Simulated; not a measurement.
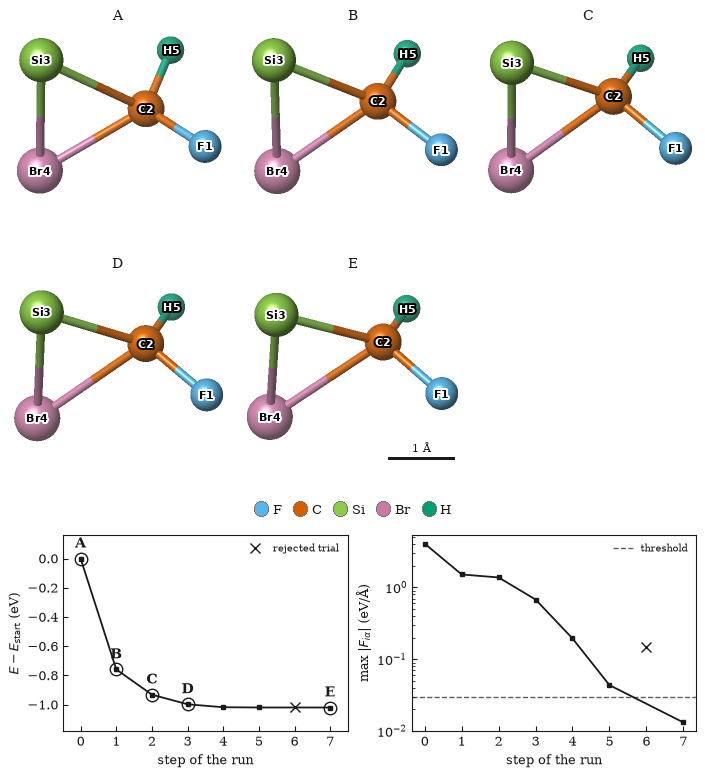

Frames of a relaxation of CHBrFSi (charge +1), marked on the history of the run. The picture is a ball-and-stick view, seen at a tilt.



All numbers below come from an electronic-structure code, RKS PBE-D4/def2-SVP.

Input file:
```yaml
crystal:
  periodic: [false, false, false]
  atoms:
    - {symbol: F, position_ang: [0.340079, 0.006977, 1.484940]}
    - {symbol: C, position_ang: [0.266835, 0.278549, 0.211596]}
    - {symbol: Si, position_ang: [-1.495773, -0.551992, -0.638350]}
    - {symbol: Br, position_ang: [0.728895, -1.080628, -1.068858]}
    - {symbol: H, position_ang: [0.159964, 1.347094, 0.010672]}
basis:
  gaussian: {orbitals: def2-SVP}
total_charge: 1
hamiltonian: {xc: pbe, dispersion: d4}
relax: {f_tol: 0.03, max_steps: 250}
```

Launched with:
```bash
dft run in.yaml --threads 2 --pin off --events-out ev --progress --plain --max-ram 4352MiB
```

**What happens along the run?**

C2 moves most after the best rigid fit: 0.32 Å. By element the largest moves are C 0.32 Å, H 0.25 Å, Br 0.14 Å, Si 0.11 Å, F 0.04 Å. Near-neighbour distances that change, for instance: C2–Br4 1.924 → 2.208 Å, C2–Si3 2.126 → 1.958 Å, Si3–Br4 2.327 → 2.351 Å, C2–H5 1.093 → 1.114 Å. Bond angles that change, for instance: Br4–C2–H5 126.3° → 101.9°, Si3–C2–H5 103.1° → 126.5°, C2–Si3–Br4 50.9° → 60.8°. After 6 accepted moves (7 points after the start) the energy has fallen by 1.019 eV. The largest force component goes from 4.1 to 0.013 eV/Å. The line search rejected the trial step at point 6 of the run, counted from 0. From step 0 to 1: C2 moves most (0.20 Å), energy −0.759 eV. From step 1 to 2: C2 moves most (0.11 Å), energy −0.173 eV. From step 2 to 3: Br4 moves most (0.06 Å), energy −0.066 eV. From step 3 to 7: C2 moves most (0.04 Å), energy −0.022 eV.

A run of the calculation behind this (5 atoms in its input) took 13 s (wall time) on 2 threads of Intel Xeon Platinum 8259CL. The host was shared, so the time is rough. The program was a development build.
